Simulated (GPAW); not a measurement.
## Ti2NOS MXene monolayer: work function by functional and basis

Aim: the work function of both faces of Ti2NOS MXene monolayer, and its spread over functionals and bases.

Method: GPAW, PAW setups; layer in a repeated cell with vacuum, relaxation of atoms and in-plane cell, in the first sound run; inputs show where later runs differ, in GPAW 26.7.0.

## Step 1: Starting point

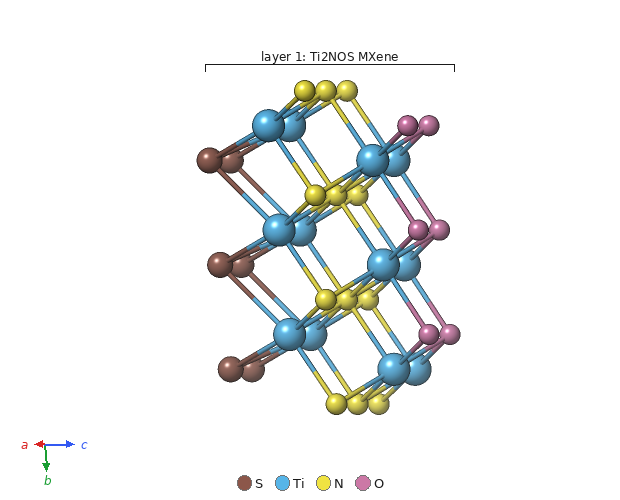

The starting structure, seen from the side, with the c axis across the page (sulfur brown, titanium blue, nitrogen yellow, oxygen pink). 2×3×1 cells are drawn. Some periodic images of atoms are drawn too.

The cell holds 5 atoms: 1 S, 2 Ti, 1 N and 1 O. Cell: a = 3.029 Å, b = 3.029 Å, c = 23.326 Å, α = 90.0°, β = 90.0°, γ = 120.0°. Vacuum lies along c.

## Step 2: Relaxation

Forces are removed first; all later runs use this geometry.

Input file run.py:

```python
import json
import numpy as np
from ase import Atoms
from ase.filters import FrechetCellFilter
from ase.optimize import BFGS
from gpaw import GPAW, PW

slab = Atoms(
    ['S', 'Ti', 'N', 'Ti', 'O'],
    positions=[
        [-0.00000, 1.74864, 9.00000],
        [1.51437, 0.87432, 10.77267],
        [0.00000, 0.00000, 11.96773],
        [-0.00000, 1.74864, 13.16279],
        [1.51437, 0.87432, 14.32565]],
    cell=[[3.02874, 0.0, 0.0], [-1.51437, 2.62297, 0.0], [0.0, 0.0, 23.3256]],
    pbc=[True, True, True])

slab.calc = GPAW(mode=PW(600), xc='PBE', kpts={'size': (12, 12, 1), 'gamma': True},
                 occupations={'name': 'fermi-dirac', 'width': 0.05}, nbands='160%',
                 convergence={'density': 1e-05}, maxiter=200,
                 symmetry={'tolerance': 1e-3}, txt='slab.txt')
result = {}
# The in-plane cell is free; stress needs a cell that repeats along all three vectors
path = []
opt = BFGS(FrechetCellFilter(slab, mask=[1, 1, 0, 0, 0, 1]), maxstep=0.2)
opt.attach(lambda: path.append((slab.get_potential_energy(), slab.positions.tolist(), slab.get_forces().tolist())))
result['relaxed'] = bool(opt.run(fmax=0.02, steps=45))
result['path'] = path
result['cell'] = slab.cell.tolist()
print('in-plane lattice', slab.cell.cellpar().round(4)[[0, 1, 5]])
energy = slab.get_potential_energy()
fermi = slab.calc.get_fermi_level()
v = slab.calc.get_electrostatic_potential().mean((0, 1)) - fermi
n = slab.calc.get_pseudo_density().mean((0, 1))
L = slab.cell[2, 2]
z = np.arange(len(v)) * L / len(v)
low, high = slab.positions[:, 2].min(), slab.positions[:, 2].max()
below, above = np.interp([low - 6.8, high + 6.8], z, v)
slopes = [np.interp(x, z, np.gradient(v, z)) for x in (low - 6.8, high + 6.8)]
eps = np.array([[slab.calc.get_eigenvalues(k, s) for k in range(len(slab.calc.get_ibz_k_points()))]
                for s in range(slab.calc.get_number_of_spins())]) - fermi
top, bottom = eps[eps < 0].max(), eps[eps > 0].min()
dipole = slab.get_dipole_moment()[2]
print(f'energy {energy:.4f} eV, Fermi level {fermi:.4f} eV, dipole {dipole:.5f} e A')
print(f'potential 6.8 A off the faces, from the Fermi level: lower {below:.4f} eV, upper {above:.4f} eV')
print(f'slope of the potential there: lower {slopes[0]:.5f}, upper {slopes[1]:.5f} eV/A')
print(f'nearest levels on the mesh: {top:.4f} and {bottom:.4f} eV')
print('magnetic moment', round(slab.get_magnetic_moment(), 3))
result.update(energy=energy, fermi=fermi, dipole=dipole, below=below, above=above, slopes=slopes, edges=[top, bottom],
              z=z.tolist(), v=v.tolist(), n=n.tolist(), positions=slab.positions.tolist(),
              forces=slab.get_forces(apply_constraint=False).tolist(), moments=slab.get_magnetic_moments().tolist())
json.dump(result, open('result.json', 'w'))
```

Run with:

```sh
OMP_NUM_THREADS=1 OPENBLAS_NUM_THREADS=1 python run.py
```

Output:

```text
Step          Energy          fmax
BFGS:    0      -39.586970        3.453755
BFGS:    1      -39.893156        1.934325
BFGS:    2      -40.055746        0.809316
BFGS:    3      -40.069646        0.542529
BFGS:    4      -40.112161        0.366127
BFGS:    5      -40.123037        0.272752
BFGS:    6      -40.133151        0.176340
BFGS:    7      -40.139835        0.138678
BFGS:    8      -40.145890        0.089837
BFGS:    9      -40.149306        0.096226
BFGS:   10      -40.152879        0.072182
BFGS:   11      -40.154623        0.033289
BFGS:   12      -40.155217        0.019782
in-plane lattice [  3.0511   3.0511 120.    ]
energy -40.1474 eV, Fermi level -0.9849 eV, dipole -0.00521 e A
potential 6.8 A off the faces, from the Fermi level: lower 5.6195 eV, upper 5.6427 eV
slope of the potential there: lower -0.00494, upper -0.00481 eV/A
nearest levels on the mesh: -0.0297 and 0.1060 eV
magnetic moment 0.0
```

Elapsed: 23 min, on 1 thread of Arm Neoverse V1, shared host; peak memory 0.54 GiB.

This run has no spin polarisation, although Ti can carry a moment.

This step gave:

```
dipole along the normal                    : -0.005210 e·Å
levels nearest the Fermi level on the mesh : -0.02975, 0.1060 eV from the Fermi level
```

The electrostatic potential energy of an electron (without an applied field's), less the Fermi level, planar mean oscillates, so the rows of the table below give means over windows of 1 Å about each position, cut where the curve ends. Its maxima inside the range that stand out by 2 % of the span (Å: eV): 9.9: -4.91, 11.5: -6.95, 12.4: -6.67, 13.8: -11.6. Its minima: 9.2: -20.5, 10.7: -18.7, 11.9: -13.4, 13.2: -19.3, 14.1: -13.0.

The electrostatic potential energy of an electron (without an applied field's), less the Fermi level, planar mean by z; means over each step:

| z (Å) | electrostatic potential energy of an electron (without an applied field's), less the Fermi level, planar mean (eV) |
| --- | --- |
| 0 | 5.63 |
| 1 | 5.63 |
| 2 | 5.62 |
| 3 | 5.62 |
| 4 | 5.61 |
| 5 | 5.61 |
| 6 | 5.60 |
| 7 | 5.51 |
| 8 | 3.53 |
| 9 | -13.1 |
| 10 | -8.21 |
| 11 | -13.8 |
| 12 | -9.69 |
| 13 | -14.6 |
| 14 | -10.9 |
| 15 | 3.65 |
| 16 | 5.61 |
| 17 | 5.66 |
| 18 | 5.66 |
| 19 | 5.65 |
| 20 | 5.65 |
| 21 | 5.64 |
| 22 | 5.64 |
| 23 | 5.63 |

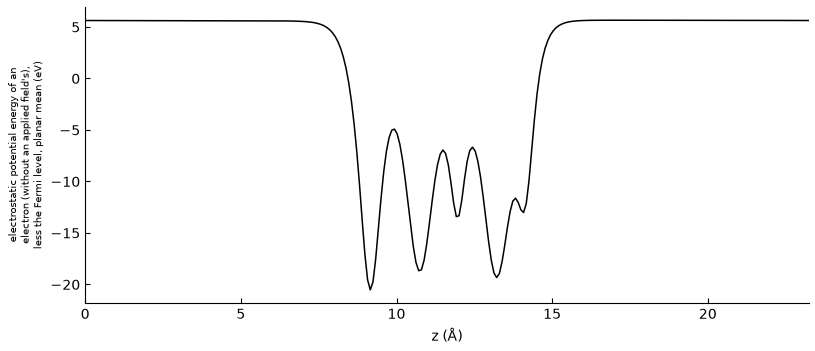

Electrostatic potential energy of an electron (without an applied field's), less the Fermi level, planar mean, plotted against z.

The pseudo valence density, planar mean oscillates, so the rows of the table below give means over windows of 2 Å about each position, cut where the curve ends. Its maxima inside the range that stand out by 2 % of the span (Å: e/Å³): 9.5: 0.526, 10.7: 1.51, 11.9: 0.723, 13.3: 1.52, 14.0: 0.968. Its minima: 9.8: 0.456, 11.4: 0.595, 12.4: 0.560, 13.8: 0.932.

Table of pseudo valence density, planar mean by z; means over each step:

| z (Å) | pseudo valence density, planar mean (e/Å³) |
| --- | --- |
| 4 | 0 |
| 6 | 5.2e-4 |
| 8 | 0.156 |
| 10 | 0.759 |
| 12 | 0.735 |
| 14 | 0.879 |
| 16 | 0.0129 |
| 18 | 1.1e-5 |

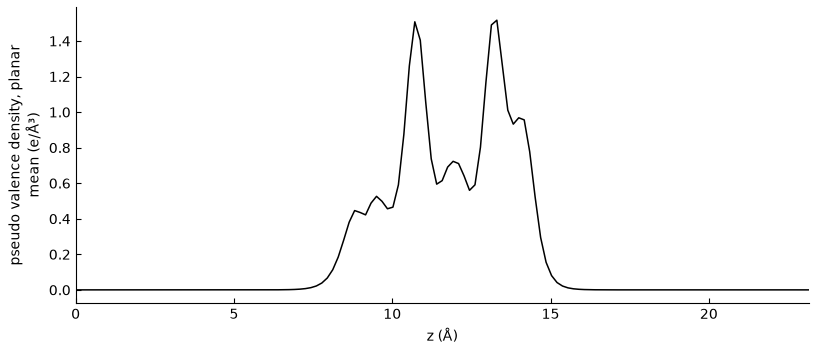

Pseudo valence density, planar mean against z.

The relaxation lowered the energy of the cell by 0.572 eV (energies extrapolated to zero smearing; the optimiser's log prints free energies). The largest force left on a free atom is 0.020 eV/Å.

## Step 3: Plane waves, PBE

The work function is the vacuum plateau of the electrostatic potential less the Fermi level; a dipole layer lets the two faces have plateaus of their own.

This step: GPAW, PAW setups; slab in vacuum (GPAW 26.7.0).

The cell differs from the one that the last finished run ended in (c 23.326 → 22.982 Å).

run.py: that of step 2 with these lines changed.

```diff
@@ -3,4 +3,2 @@
 from ase import Atoms
-from ase.filters import FrechetCellFilter
-from ase.optimize import BFGS
 from gpaw import GPAW, PW
@@ -10,23 +8,16 @@
     positions=[
-        [-0.00000, 1.74864, 9.00000],
-        [1.51437, 0.87432, 10.77267],
-        [0.00000, 0.00000, 11.96773],
-        [-0.00000, 1.74864, 13.16279],
-        [1.51437, 0.87432, 14.32565]],
-    cell=[[3.02874, 0.0, 0.0], [-1.51437, 2.62297, 0.0], [0.0, 0.0, 23.3256]],
-    pbc=[True, True, True])
+        [0.00000, 1.76154, 9.00000],
+        [1.52554, 0.88077, 10.59020],
+        [0.00000, 0.00000, 11.80525],
+        [0.00000, 1.76154, 13.05813],
+        [1.52554, 0.88077, 13.98159]],
+    cell=[[3.05109, -0.0, 0.0], [-1.52554, 2.64232, 0.0], [0.0, 0.0, 22.9816]],
+    pbc=[True, True, False])
 
-slab.calc = GPAW(mode=PW(600), xc='PBE', kpts={'size': (12, 12, 1), 'gamma': True},
+slab.calc = GPAW(mode=PW(500), xc='PBE', kpts={'size': (12, 12, 1), 'gamma': True},
                  occupations={'name': 'fermi-dirac', 'width': 0.05}, nbands='160%',
                  convergence={'density': 1e-05}, maxiter=200,
+                 poissonsolver={'dipolelayer': 'xy'},
                  symmetry={'tolerance': 1e-3}, txt='slab.txt')
 result = {}
-# The in-plane cell is free; stress needs a cell that repeats along all three vectors
-path = []
-opt = BFGS(FrechetCellFilter(slab, mask=[1, 1, 0, 0, 0, 1]), maxstep=0.2)
-opt.attach(lambda: path.append((slab.get_potential_energy(), slab.positions.tolist(), slab.get_forces().tolist())))
-result['relaxed'] = bool(opt.run(fmax=0.02, steps=45))
-result['path'] = path
-result['cell'] = slab.cell.tolist()
-print('in-plane lattice', slab.cell.cellpar().round(4)[[0, 1, 5]])
 energy = slab.get_potential_energy()
```

Output:

```text
energy -39.3449 eV, Fermi level -0.9143 eV, dipole -0.00374 e A
potential 6.8 A off the faces, from the Fermi level: lower 5.5959 eV, upper 5.6731 eV
slope of the potential there: lower -0.00092, upper 0.00047 eV/A
nearest levels on the mesh: -0.0302 and 0.1082 eV
magnetic moment 0.0
```

Elapsed: 75 s, on 1 thread; peak memory 0.26 GiB.

Numbers from this step:

- dipole along the normal: -0.003738 e·Å
- levels nearest the Fermi level on the mesh: -0.03023, 0.1082 eV from the Fermi level
- upper work function: 5.673 eV
- lower work function: 5.596 eV

The electrostatic potential energy of an electron (without an applied field's), less the Fermi level, planar mean oscillates, so the rows of the table below give means over windows of 2.5 Å about each position, cut where the curve ends. Its maxima inside the range that stand out by 2 % of the span (Å: eV): 9.8: -4.90, 11.3: -7.04, 12.3: -6.72, 13.7: -11.7. Its minima: 9.0: -20.5, 10.6: -18.7, 11.8: -13.6, 13.0: -19.2, 13.9: -13.0.

The electrostatic potential energy of an electron (without an applied field's), less the Fermi level, planar mean by z; means over each step:

| z (Å) | electrostatic potential energy of an electron (without an applied field's), less the Fermi level, planar mean (eV) |
| --- | --- |
| 0.0 | 5.60 |
| 2.5 | 5.60 |
| 5.0 | 5.59 |
| 7.5 | 2.70 |
| 10.0 | -12.7 |
| 12.5 | -12.1 |
| 15.0 | 1.22 |
| 17.5 | 5.67 |
| 20.0 | 5.67 |
| 22.5 | 5.67 |

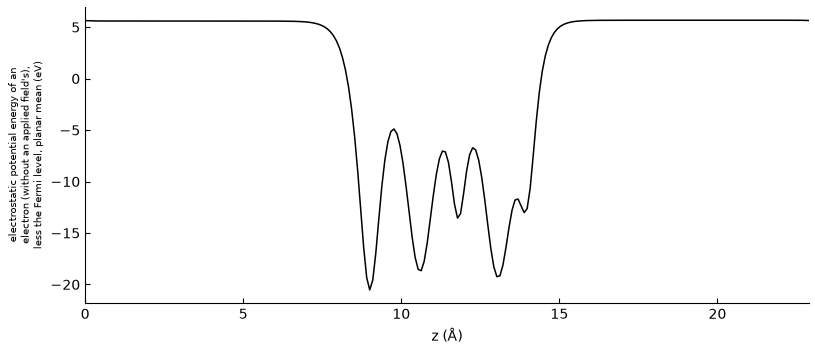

Electrostatic potential energy of an electron (without an applied field's), less the Fermi level, planar mean against z.

The pseudo valence density, planar mean oscillates, so the rows of the table below give means over windows of 1 Å about each position, cut where the curve ends. Its maxima inside the range that stand out by 2 % of the span (Å: e/Å³): 9.4: 0.524, 10.5: 1.49, 11.9: 0.717, 13.0: 1.53. Its minima: 9.8: 0.450, 11.3: 0.587, 12.3: 0.570.

The pseudo valence density, planar mean by z; means over each step:

| z (Å) | pseudo valence density, planar mean (e/Å³) |
| --- | --- |
| 5 | 1.5e-5 |
| 6 | 3.2e-4 |
| 7 | 0.00823 |
| 8 | 0.160 |
| 9 | 0.457 |
| 10 | 0.737 |
| 11 | 0.968 |
| 12 | 0.658 |
| 13 | 1.19 |
| 14 | 0.814 |
| 15 | 0.0939 |
| 16 | 0.00221 |
| 17 | 6.8e-5 |

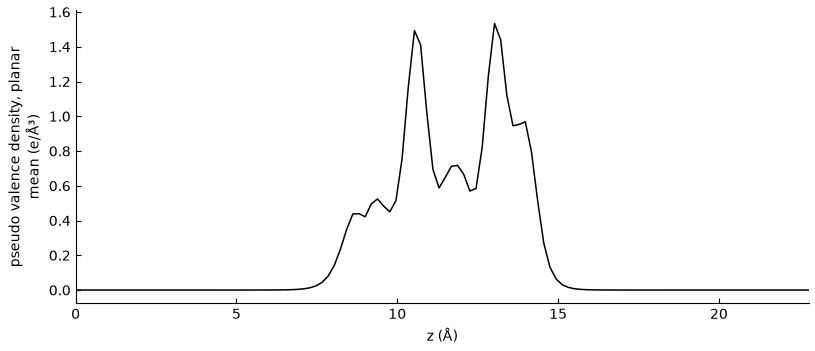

Pseudo valence density, planar mean, plotted against z.

Force by atom:

| atom | x (eV/Å) | y (eV/Å) | z (eV/Å) | size |
| --- | --- | --- | --- | --- |
| S1 | 0.0000 | 0.0000 | -0.0175 | 0.0175 |
| Ti2 | 0.0000 | 0.0000 | 0.0012 | 0.0012 |
| N3 | 0.0000 | 0.0000 | 0.0769 | 0.0769 |
| Ti4 | 0.0000 | 0.0000 | -0.0331 | 0.0331 |
| O5 | 0.0000 | 0.0000 | 0.0133 | 0.0133 |

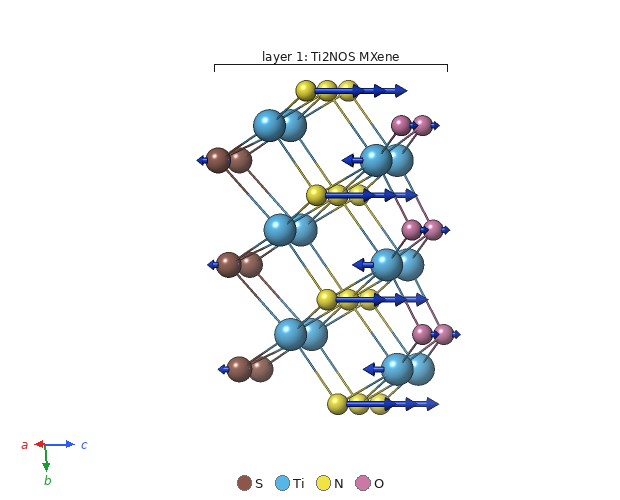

Force as arrows, the longest 0.0769 eV/Å. 2×3×1 cells are drawn. Some periodic images of atoms are drawn too.

The potential is flat to 9.2e-4 eV/Å where it is read, so the vacuum is wide enough.

## Step 4: Self-consistent run: xc = "vdW-DF2"

The same geometry under vdW-DF2, to see how far the functional moves the levels against the vacuum (the van der Waals functionals take revPBE setups).

run.py: that of step 3 with these lines changed.

```diff
@@ -16,3 +16,3 @@
 
-slab.calc = GPAW(mode=PW(500), xc='PBE', kpts={'size': (12, 12, 1), 'gamma': True},
+slab.calc = GPAW(mode=PW(500), xc='vdW-DF2', kpts={'size': (12, 12, 1), 'gamma': True},
                  occupations={'name': 'fermi-dirac', 'width': 0.05}, nbands='160%',
```

Output:

```text
energy -166.8609 eV, Fermi level -1.2603 eV, dipole -0.01174 e A
potential 6.8 A off the faces, from the Fermi level: lower 5.9809 eV, upper 6.2379 eV
slope of the potential there: lower -0.00093, upper 0.00050 eV/A
nearest levels on the mesh: -0.0270 and 0.0953 eV
magnetic moment 0.0
```

Run time: 6.5 min. Hardware: 1 thread; peak memory 0.41 GiB.

This step gave:

```
dipole along the normal                    : -0.01174 e·Å
levels nearest the Fermi level on the mesh : -0.02698, 0.09526 eV from the Fermi level
upper work function                        : 6.238 eV
lower work function                        : 5.981 eV
```

The electrostatic potential energy of an electron (without an applied field's), less the Fermi level, planar mean oscillates, so the rows of the table below give means over windows of 2.5 Å about each position, cut where the curve ends. Its maxima inside the range that stand out by 2 % of the span (Å: eV): 9.8: -4.97, 11.3: -7.07, 12.3: -6.74, 13.7: -11.5. Its minima: 9.0: -20.4, 10.6: -18.8, 11.8: -13.5, 13.0: -19.3, 13.9: -12.8.

Electrostatic potential energy of an electron (without an applied field's), less the Fermi level, planar mean against z; means over each step:

| z (Å) | electrostatic potential energy of an electron (without an applied field's), less the Fermi level, planar mean (eV) |
| --- | --- |
| 0.0 | 6.00 |
| 2.5 | 5.98 |
| 5.0 | 5.98 |
| 7.5 | 2.98 |
| 10.0 | -12.7 |
| 12.5 | -12.1 |
| 15.0 | 1.66 |
| 17.5 | 6.23 |
| 20.0 | 6.24 |
| 22.5 | 6.23 |

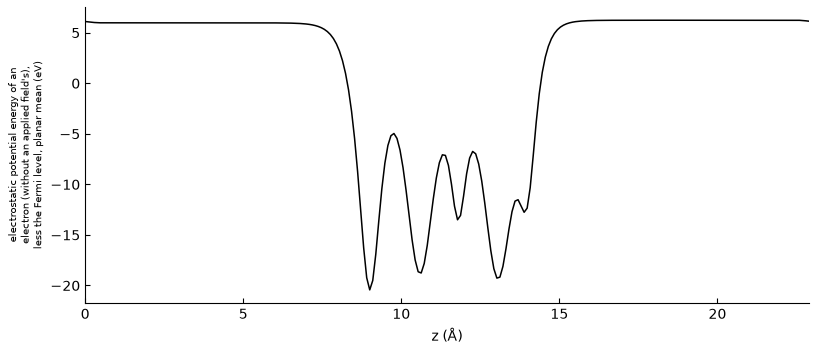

Electrostatic potential energy of an electron (without an applied field's), less the Fermi level, planar mean against z.

The pseudo valence density, planar mean oscillates, so the rows of the table below give means over windows of 2.5 Å about each position, cut where the curve ends. Its maxima inside the range that stand out by 2 % of the span (Å: e/Å³): 9.4: 0.526, 10.5: 1.49, 11.9: 0.723, 13.0: 1.53. Its minima: 9.8: 0.447, 11.3: 0.585, 12.3: 0.568.

Table of pseudo valence density, planar mean by z; means over each step:

| z (Å) | pseudo valence density, planar mean (e/Å³) |
| --- | --- |
| 5.0 | 8.6e-5 |
| 7.5 | 0.109 |
| 10.0 | 0.760 |
| 12.5 | 0.898 |
| 15.0 | 0.267 |
| 17.5 | 9.9e-5 |

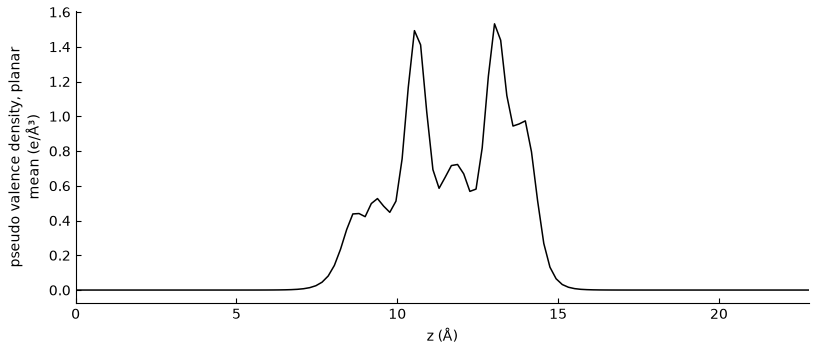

Pseudo valence density, planar mean, plotted against z.

Force by atom:

| atom | x (eV/Å) | y (eV/Å) | z (eV/Å) | size |
| --- | --- | --- | --- | --- |
| S1 | 0.000 | 0.000 | -0.550 | 0.550 |
| Ti2 | 0.000 | 0.000 | -0.234 | 0.234 |
| N3 | 0.000 | 0.000 | -0.128 | 0.128 |
| Ti4 | 0.000 | 0.000 | 0.445 | 0.445 |
| O5 | 0.000 | 0.000 | 0.530 | 0.530 |

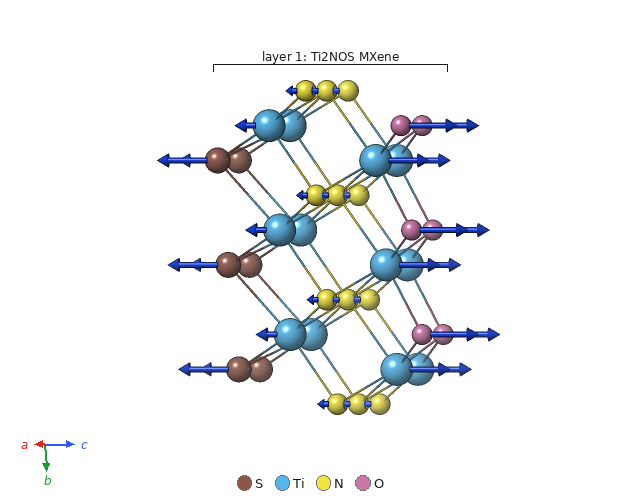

Force as arrows, the longest 0.550 eV/Å. 2×3×1 cells are drawn. Some periodic images of atoms are drawn too.

The upper face's work function is 6.238 eV, against 5.673 eV in the first plane-wave PBE run at this geometry.

## Step 5: Self-consistent run: xc = "LDA"

The same geometry under LDA, to see how far the functional moves the levels against the vacuum.

run.py: that of step 4 with these lines changed.

```diff
@@ -16,3 +16,3 @@
 
-slab.calc = GPAW(mode=PW(500), xc='vdW-DF2', kpts={'size': (12, 12, 1), 'gamma': True},
+slab.calc = GPAW(mode=PW(500), xc='LDA', kpts={'size': (12, 12, 1), 'gamma': True},
                  occupations={'name': 'fermi-dirac', 'width': 0.05}, nbands='160%',
```

Output:

```text
energy -43.6399 eV, Fermi level -1.2542 eV, dipole -0.01041 e A
potential 6.8 A off the faces, from the Fermi level: lower 5.8583 eV, upper 6.0851 eV
slope of the potential there: lower -0.00093, upper 0.00047 eV/A
nearest levels on the mesh: -0.0096 and 0.1099 eV
magnetic moment 0.0
```

Run time: 71 s. Hardware: 1 thread; peak memory 0.26 GiB.

Numbers from this step:

```yaml
dipole_along_the_normal: -0.01041 e·Å
levels_nearest_the_fermi_level_on_the_mesh: -0.009585, 0.1099 eV from the Fermi level
upper_work_function: 6.085 eV
lower_work_function: 5.858 eV
```

The upper face's work function is 6.085 eV, against 5.673 eV in the first plane-wave PBE run at this geometry.

[end of part 1 of 2]

[Logs are printed without paths, hosts, clocks, repeated set-up lines and the standing remarks that a program may print on its own settings, such as how far it seeks lower states.]

[Hosts, paths, dates, database ids (printed as entryN), source tags and the programs' standing remarks are cut or masked in the printed files.]
